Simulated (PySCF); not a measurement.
**C$_{8}$H$_{14}$O$_{2}$, SMILES `CC(C)(C)OC(=O)C(C)=C`: what the electrons do**

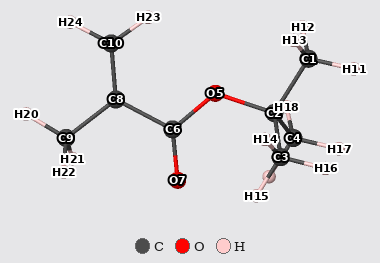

The molecule, with its atoms numbered as below. No frequency check shows the geometry to be a minimum.

Geometry (Å), atoms numbered from 1:

```
C1       2.4464    1.3811    0.0000
C2       1.6377    0.0830    0.0003
C3       1.9306   -0.7297    1.2609
C4       1.9305   -0.7298   -1.2609
O5       0.2591    0.5284   -0.0001
C6      -0.7502   -0.3399   -0.0001
O7      -0.6382   -1.5435   -0.0003
C8      -2.0772    0.3467    0.0002
C9      -3.2491   -0.5817    0.0002
C10     -2.1794    1.6709   -0.0002
H11      3.5091    1.1576    0.0001
H12      2.2071    1.9691   -0.8824
H13      2.2073    1.9692    0.8821
H14      1.6675   -0.1532    2.1454
H15      1.3558   -1.6515    1.2583
H16      2.9885   -0.9738    1.3005
H17      2.9883   -0.9740   -1.3006
H18      1.6672   -0.1535   -2.1455
H19      1.3556   -1.6517   -1.2581
H20     -4.1840   -0.0290    0.0007
H21     -3.2080   -1.2274   -0.8752
H22     -3.2079   -1.2273    0.8759
H23     -1.3098    2.3037   -0.0002
H24     -3.1396    2.1598   -0.0008
```

Part 1: Bonding charge

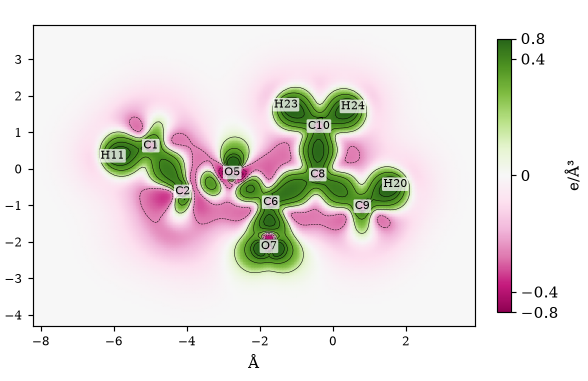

Deformation density (molecule less spherical, spin-averaged free atoms) in a plane through 12 of the atoms; colour scale in e/Å³, logarithmic beyond ±0.1; green: gain, pink: loss.

Method: ωB97X/def2-SVP; geometry: GFN2-xTB; program: PySCF.

Question: Describe the bonding that the map shows.

Answer: The five largest and four smallest: C10–H23: +0.76 e/Å³ at the bond critical point (bond length 1.08 Å, Mayer order 0.9). C10–H24: +0.73 e/Å³ at the bond critical point (bond length 1.08 Å, Mayer order 1.0). C8–C10: +0.72 e/Å³ at the bond critical point (bond length 1.33 Å, Mayer order 2.0). C9–H20: +0.69 e/Å³ at the bond critical point (bond length 1.09 Å, Mayer order 1.0). C1–H11: +0.69 e/Å³ at the bond critical point (bond length 1.09 Å, Mayer order 1.0). C1–C2: +0.51 e/Å³ at the bond critical point (bond length 1.53 Å, Mayer order 1.0). C8–C9: +0.49 e/Å³ at the bond critical point (bond length 1.50 Å, Mayer order 1.0). O5–C6: +0.29 e/Å³ at the bond critical point (bond length 1.33 Å, Mayer order 1.2). C2–O5: +0.01 e/Å³ at the bond critical point (bond length 1.45 Å, Mayer order 0.8); up to 0.6 Å beside the axis the gain reaches +0.27 e/Å³. In all, 5.4 electrons gather in the regions of gain relative to the promolecule. A small or negative value marks a very polar bond, one between electron-rich atoms, whose free-atom densities already overlap strongly, a long bond to a heavier atom, or a closed-shell contact such as a hydrogen bond.

Part 2: Bond critical points

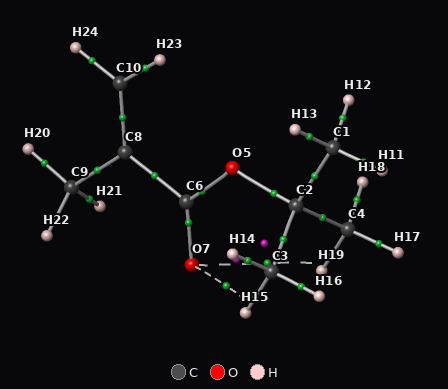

Molecular graph of the electron density (QTAIM): bond paths, bond critical points (green), ring points (magenta, if any); weak paths are dashed.

Question: How many critical points of each kind are there, and does the count close?

Answer: 24 nuclei, 25 bond, 2 ring and 0 cage critical points: 24 − 25 + 2 − 0 = 1, as the Poincaré–Hopf relation requires.

Question: Give the properties at the bond critical points.

Answer:
```
            bond  length (Å)  ρ (a.u.)  ∇²ρ (a.u.)     ε  H (a.u.)
           C6–O7       1.209     0.415       +0.22  0.09    −0.738
          C8–C10       1.328     0.342       −0.91  0.39    −0.365
           O5–C6       1.331     0.309       −0.33  0.03    −0.499
         C10–H23       1.076     0.287       −1.13  0.01    −0.320
         C10–H24       1.077     0.284       −1.09  0.01    −0.313
C4–H19 (2 alike)       1.086     0.281       −1.06  0.00    −0.307
          C9–H20       1.086     0.278       −1.02  0.00    −0.301
C1–H13 (2 alike)       1.087     0.278       −1.02  0.00    −0.301
          C1–H11       1.086     0.277       −1.02  0.00    −0.301
C3–H16 (2 alike)       1.086     0.276       −1.01  0.01    −0.299
C9–H21 (2 alike)       1.089     0.276       −1.02  0.01    −0.299
C3–H14 (2 alike)       1.088     0.276       −1.01  0.00    −0.298
           C6–C8       1.494     0.268       −0.68  0.10    −0.229
           C8–C9       1.495     0.258       −0.62  0.03    −0.214
           C1–C2       1.529     0.251       −0.60  0.04    −0.203
 C2–C3 (2 alike)       1.528     0.250       −0.59  0.04    −0.203
           C2–O5       1.449     0.229       −0.31  0.00    −0.306
O7–H19 (2 alike)       2.360     0.015       +0.05  0.28    +0.001
```

Question: What kind of interaction is C8–C10?

Answer: Shared-shell (covalent): ρ = 0.342, ∇²ρ = −0.91, H = −0.365 a.u. Its ellipticity of 0.39 shows that the density isn't cylindrical about the bond.

Question: Are there bond paths between atoms that aren't covalently bonded?

Answer: Yes: O7–H19 and O7–H15 (2.36 Å, ρ = 0.015).

Part 3: Local ionisation energy

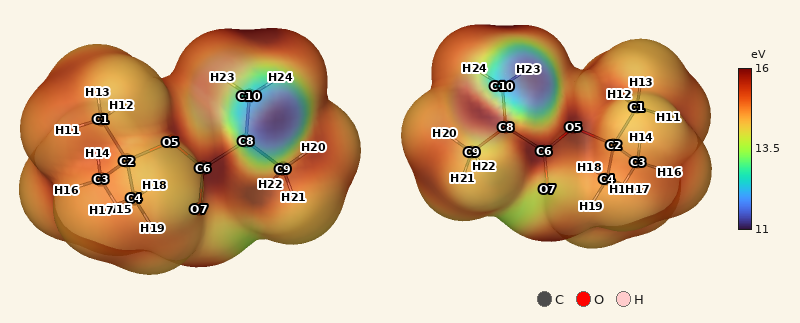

Average local ionisation energy on the surface of electron density 0.001 a.u. (back view left, front view right).

Question: Where are the most loosely bound electrons on this surface?

Answer: The lowest value is 11.3 eV, over C10, off the plane of its three bonds (2.0 Å). Further minima include 11.4 eV, over C10, off the plane of its three bonds (2.0 Å); 13.5 eV, near O7 (1.78 Å) and H21 (1.89 Å), and at like points elsewhere; 14.1 eV, 1.3 Å from H22, and at like points elsewhere. For comparison, the highest occupied orbital lies at −10.0 eV.

Part 4: Excited states

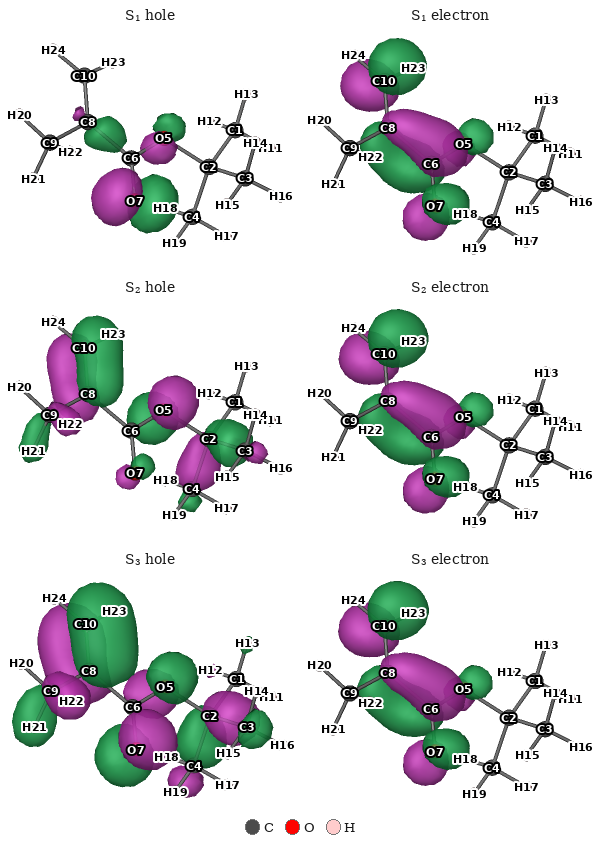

Leading natural transition orbitals (TDA singlet states).

Method: PBE0/6-31G*; geometry: GFN2-xTB; program: PySCF. Without diffuse functions Rydberg states are missing, so the states' numbers hold for this basis only.

Question: Describe these excited states.

Answer: By state:
- S₁: 4.89 eV (254 nm), f = 0.000 (very weak); the leading pair carries 100 %; hole on O7 (63 %), O5 (9 %) and C6 (9 %), electron on C6 (26 %), C10 (23 %) and O7 (20 %); their centroids lie 1.3 Å apart.
- S₂: 6.46 eV (192 nm), f = 0.179 (bright); the leading pair carries 96 %; hole on O5 (27 %), C10 (18 %) and C8 (14 %), electron on C6 and C10 (24 % each), O7 (18 %) and C8 (15 %); their centroids lie 0.7 Å apart.
- S₃: 7.04 eV (176 nm), f = 0.252 (bright); the leading pair carries 91 %; hole on O7 (20 %), C10 (20 %) and C8 (15 %), electron on C10 (24 %), C6 (23 %) and O7 (17 %); their centroids lie 0.5 Å apart; S₄ lies within 0.1 eV of it.

Part 5: In an electric field

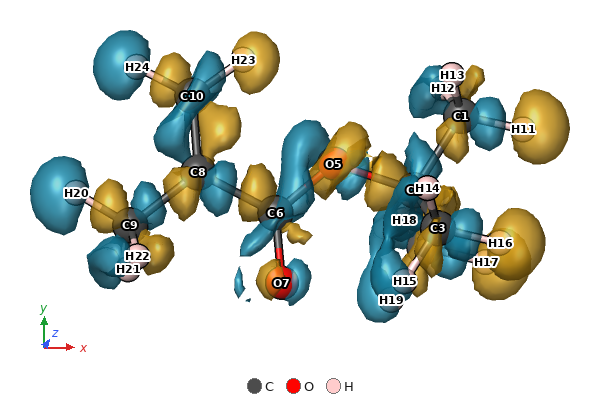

Change of the electron density in a uniform field of 0.26 V/Å, surfaces at ±0.003 e/Å³ (yellow: gain, teal: loss).

Computed with PySCF, PBE0/def2-SVP, geometry: GFN2-xTB. A basis without diffuse functions makes polarisabilities too small.

Question: Along which Cartesian direction does the field point?

Answer: Along −x: electrons gather on the +x side, against the field.

Question: What dipole is induced, and what polarisability does it imply?

Answer: The induced dipole is 1.31 D (along the field); α along this axis, from the fields in both directions, is 103 bohr³ (15.3 Å³).

Question: Which atoms gain and lose the most charge?

Answer: Electrons gather most on H11 (Hirshfeld charge changes by −0.010 e) and leave H20 most (+0.010 e); 0.117 electrons are displaced in all.

Part 6: Removing or adding an electron

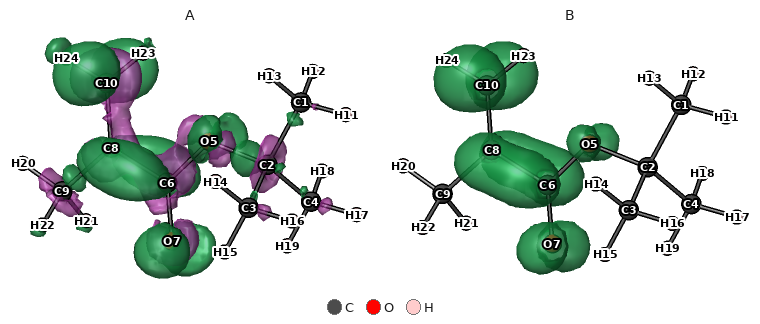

The Fukui function f⁺ from two separate SCF calculations and the density of the LUMO, at ±0.03 e/Å³ (green positive, purple negative).

Method: PBE0/6-31G*; geometry: GFN2-xTB; program: PySCF.

Question: Which panel is which, and how good is the frozen-orbital picture?

Answer: A is f⁺ (it has negative regions), B the LUMO density. The LUMO lies on C10 (29 %), C6 (20 %) and C8 (18 %); f⁺ (Hirshfeld-condensed) is largest on C10 (0.18), O7 (0.14) and C6 (0.12); the vertical electron affinity is −1.22 eV (the stability of the anion's solution wasn't checked; negative, but this basis has no diffuse functions, so it doesn't show that the anion is unbound). Relaxation shifts 29 % of the electron between atoms. The orbital energy is −0.72 eV.

Part 7: Localised orbitals

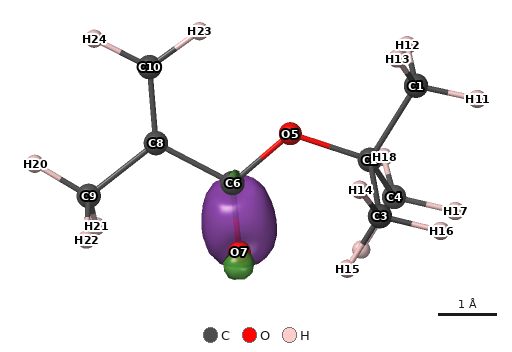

Foster–Boys orbitals, occupied; each surface holds about 70 % of the orbital's density. Energies are diagonal elements of the Fock matrix.

Computed with PySCF, HF/6-31G*, geometry: GFN2-xTB.

Question: What does this orbital represent?

Answer: Bent (banana) bond O7–C6 (O7 66 %, C6 33 %; −23.0 eV).

Cost: 5 timed runs behind this (inputs of 24 atoms) needed 5.1 s to 7.4 min of wall time each (median 91 s), on one thread of Intel Xeon Platinum 8375C (Ice Lake). The hosts were shared with other jobs.
